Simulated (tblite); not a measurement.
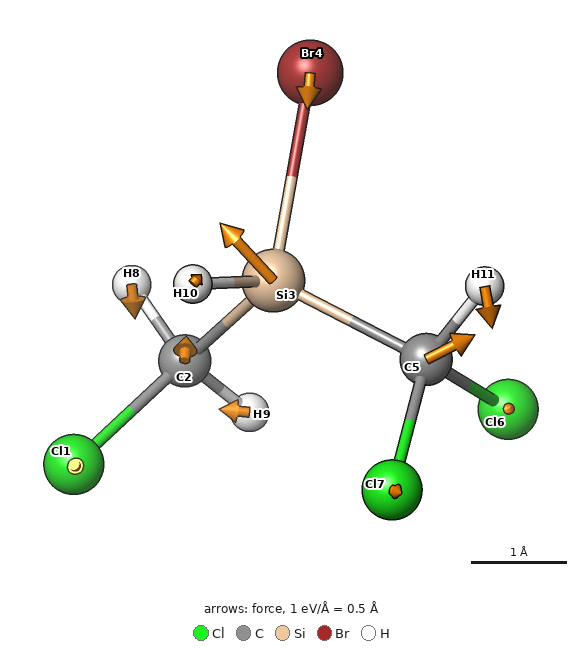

Starting geometry of C2H4BrCl3Si with the computed forces as orange arrows. The picture is a ball-and-stick view, seen at a tilt.

Method: GFN2-xTB geometry optimisation, gas phase in tblite 0.8.0. 

**What follows when this structure is relaxed?**

It isn't relaxed: the largest force vector, on Si3, is 1.73 eV/Å. The final displacements have little in common with the starting forces (cosine between the two patterns 0.27). The energy falls by 27.0 kJ/mol in 92 geometry steps. The largest move after the best rigid fit is that of Cl1, 0.54 Å. Largest moves by element: Cl 0.54 Å, H 0.36 Å, Br 0.28 Å, Si 0.12 Å, C 0.08 Å. Some distances before and after: Si3–C5 1.854 → 1.920 Å, Si3–Br4 2.269 → 2.210 Å, C2–Si3 1.872 → 1.899 Å, C5–H11 1.111 → 1.090 Å. Among the angles between lasting bonds that change: Si3–C5–H11 105.6° → 113.8°, Si3–C2–H8 105.6° → 112.3°, C2–Si3–H10 107.8° → 114.1°. Among other motions, groups turn about C2–Si3 by about 25°.

The GFN2-xTB geometry optimisation behind this (11 atoms in its input) took 1.4 s of wall time on one thread of Arm Neoverse N1, with a peak memory of 0.18 GiB. The host was shared, so the time is rough.
